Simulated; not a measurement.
```yaml
crystal:
  periodic: [false, false, false]
  atoms:
    - {symbol: N, position_ang: [-0.017659, 0.042864, -0.054873]}
    - {symbol: H, position_ang: [0.364123, -0.543196, 0.973117]}
    - {symbol: H, position_ang: [-1.011660, 0.218031, 0.276995]}
    - {symbol: H, position_ang: [0.068437, -0.637506, -0.837941]}
    - {symbol: H, position_ang: [0.555015, 0.809668, -0.084926]}
basis:
  gaussian: {orbitals: def2-TZVPP}
total_charge: 1
hamiltonian: {xc: pbe0, dispersion: d4}
output: {forces: true}
```

Geometry: atoms displaced at random (about 0.09 Å) from a stationary point of PBE0-D4.

What structure does this define?

It has 5 atoms: 1 nitrogen and 4 hydrogen (NH₄⁺). As SMILES it reads `[NH4+]`. Coordination: 1 N tetrahedral.

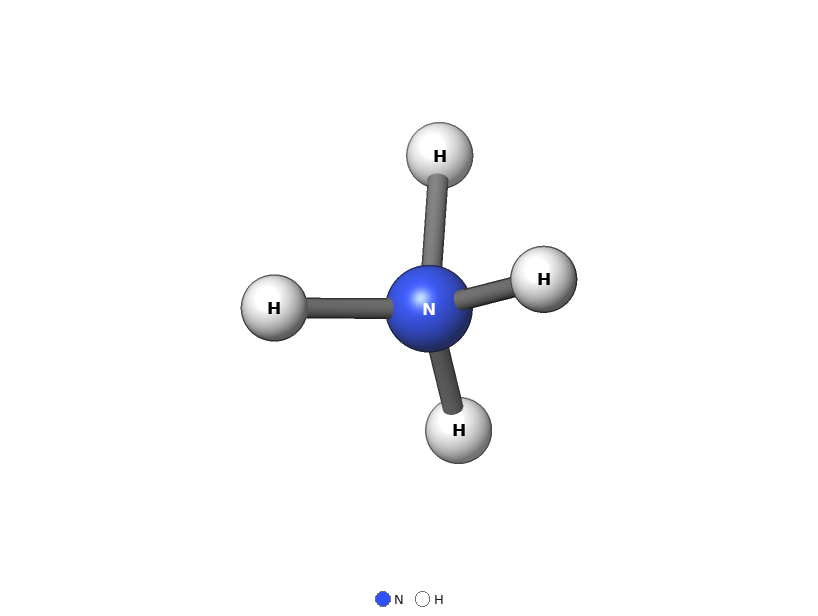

Source: calculation with the program.

Timing: the PBE0-D4/def2-TZVPP run behind this (5 atoms in its input) took 0.7 s of wall time on 2 threads (processor not recorded). The program was a development build.
